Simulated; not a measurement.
# Calculations on CH6AlSi

**1. Relaxation**

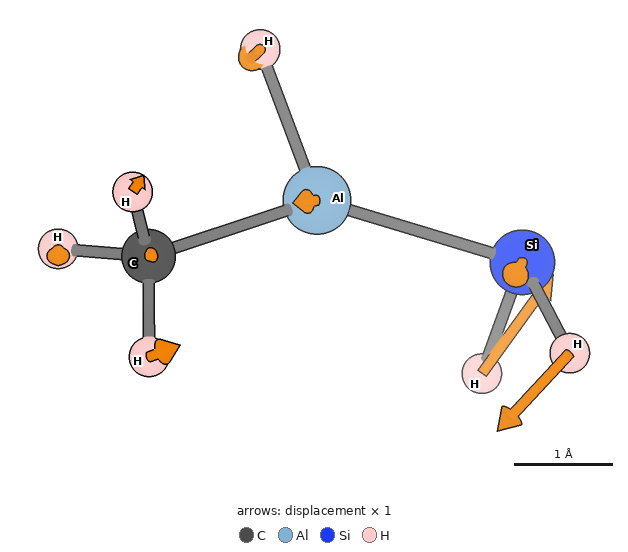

A relaxation of CH6AlSi (charge −1). The starting structure is drawn; orange arrows show the displacements, at their true length. The two geometries are superimposed by the best rigid fit.

A ball-and-stick model, seen at a tilt.

The run was meant to prepare an end point of a later path (torsion) calculation, from a guessed geometry; whether the relaxed structure still is that end point isn't judged here.

Method: RKS PBE-D4/def2-SVP. Settings: no spin polarisation; force threshold 0.015 eV/Å; at most 40 steps.

**Atoms of which element are displaced furthest, and by how much?**

Hydrogen: up to 1.26 Å, against 0.63 Å for silicon.

**Describe the change and its energy.**

The largest move after the best rigid fit is that of an H atom, 1.26 Å. Largest moves by element: H 1.26 Å, Si 0.63 Å, Al 0.34 Å, C 0.14 Å. Some distances before and after: Al–C 2.102 → 2.025 Å, Al–Si 2.344 → 2.385 Å, Al–H 1.671 → 1.653 Å, C–H 1.102 → 1.115 Å. Bond angles that change, for instance: C–Al–Si 147.0° → 124.3°, C–Al–H 92.9° → 107.7°, H–Si–H 95.2° → 100.1°. The energy falls by 51.5 kJ/mol in 20 geometry steps. Largest force component: 1.4 eV/Å at the start, 0.012 eV/Å at the end.

Limits of the set-up: the basis has no diffuse functions, which an anion needs.

**2. Relaxation**

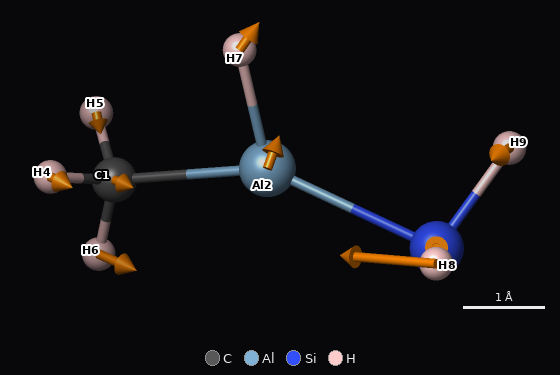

A relaxation of CH6AlSi (charge −1). The starting structure is drawn; orange arrows show the displacements, at their true length. The two geometries are superimposed by the best rigid fit.

A ball-and-stick model, seen at a tilt.

The run was meant to prepare an end point of a later path (torsion) calculation, from a guessed geometry; whether the relaxed structure still is that end point isn't judged here.

The calculation used an electronic-structure code, RKS PBE-D4/def2-SVP. Set-up: no spin polarisation; force threshold 0.015 eV/Å; at most 40 steps.

Question: Atoms of which element are displaced furthest, and by how much?

Answer: Hydrogen: up to 1.46 Å, against 0.45 Å for aluminium.

Question: What did the optimiser do to the structure, and how much energy did it gain?

Answer: Over 15 accepted moves (16 points after the start) the energy falls by 65.0 kJ/mol. Largest force component: 1.6 eV/Å at the start, 0.008 eV/Å at the end. The line search rejected the trial step at point 15 of the run, counted from 0. The largest move after the best rigid fit is that of an H atom, 1.46 Å. By element the largest moves are H 1.46 Å, Al 0.45 Å, Si 0.42 Å, C 0.32 Å. Among the contacts that change: Al–H 3.022 → 1.990 Å, H–Si 1.539 → 1.647 Å, Al–C 2.102 → 2.025 Å, Al–Si 2.344 → 2.394 Å. Among the angles between lasting bonds that change: Al–Si–H 100.1° → 55.4°, C–Al–Si 147.0° → 122.2°, C–Al–H 92.9° → 107.2°. Among other motions, groups turn about Al–Si by about 35°. The run took about 40 core-seconds on a shared host.

Limits of the set-up: the basis has no diffuse functions, which an anion needs.

**3. Path**

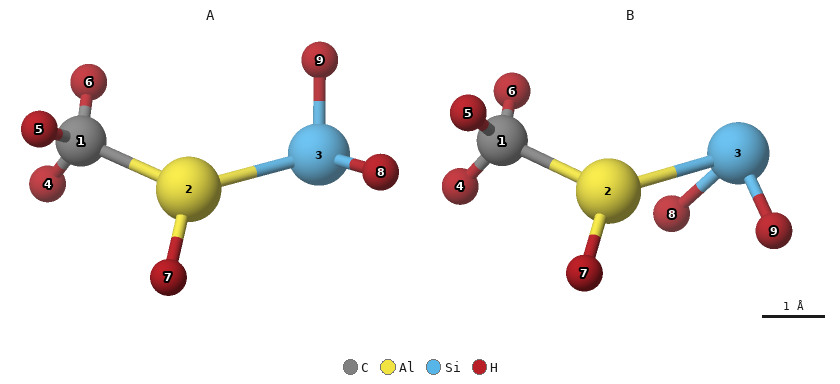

The two relaxed end points of a path for CH6AlSi (charge −1). The picture is a ball-and-stick view, seen at a tilt.

These are results of RKS PBE-D4/def2-SVP, not measurements.

The input:
```yaml
crystal:
  periodic: [false, false, false]
  atoms:
    - { symbol: C, position_ang: [-0.81992, 1.2578, -0.728039] }
    - { symbol: Al, position_ang: [0.492946, -0.257774, -0.445979] }
    - { symbol: Si, position_ang: [0.98414, -1.23584, 1.67317] }
    - { symbol: H, position_ang: [-0.294758, 2.234009, -0.845872] }
    - { symbol: H, position_ang: [-1.411056, 1.110442, -1.661735] }
    - { symbol: H, position_ang: [-1.542985, 1.365128, 0.109278] }
    - { symbol: H, position_ang: [1.534768, -0.265525, -1.729185] }
    - { symbol: H, position_ang: [1.459044, -2.666635, 1.349642] }
    - { symbol: H, position_ang: [-0.402189, -1.541584, 2.27871] }
total_charge: -1
basis:
  gaussian: { orbitals: def2-SVP }
hamiltonian:
  xc: pbe
  dispersion: d4
neb:
  order_check: false
  images: 5
  f_tol: 0.03
  max_iterations: 60
  initial_path: idpp
  final_atoms:
    - { symbol: C, position_ang: [-0.70026824, 1.24421588, -0.65719507] }
    - { symbol: Al, position_ang: [0.16046846, -0.55234471, -0.29584467] }
    - { symbol: Si, position_ang: [-0.09044874, -1.69098664, 1.79491358] }
    - { symbol: H, position_ang: [0.04954769, 2.04513956, -0.85053186] }
    - { symbol: H, position_ang: [-1.34118959, 1.19456319, -1.56828405] }
    - { symbol: H, position_ang: [-1.35066791, 1.58202436, 0.17913139] }
    - { symbol: H, position_ang: [1.28628178, -0.80293865, -1.48213308] }
    - { symbol: H, position_ang: [0.90376999, -0.40255688, 1.54449501] }
    - { symbol: H, position_ang: [1.08249656, -2.61709511, 1.33543873] }
```

Launched with:
```bash
dft run input.yaml --threads 1 --pin off --max-ram 2048MiB --backend cpu --events-out ev --progress --plain --runs-dir out
```

Q: Predict the minimum-energy path and its barrier.

A: The energy climbs by 25.7 kJ/mol to image 3 and then falls by 18.7 kJ/mol, so the end point sits at +7.0 kJ/mol. The motion is a rotation about the Al2–Si3 bond by about 140°. No bond forms or breaks between the ends. Among the angles between lasting bonds that change up to the highest image: Al2–Si3–H8 104.9° → 82.6°, Al2–Si3–H9 104.2° → 82.7°. The band is converged. At the top, the vibrational analysis gives one imaginary mode (183i cm⁻¹), as a transition state must have.

Energies of the converged images:

```tsv
image	path (Å)	E (kJ/mol)
0	0.00	0.0
1	1.04	9.7
2	2.08	15.3
3	3.11	25.7
4	3.72	22.1
5	4.33	12.2
6	4.94	7.0
```

The geometry at the top of the path:

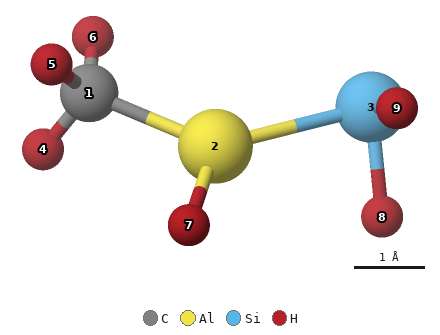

Limits of the set-up: the basis has no diffuse functions, which an anion needs.

The run took of the order of 3 core-minutes on a shared host.
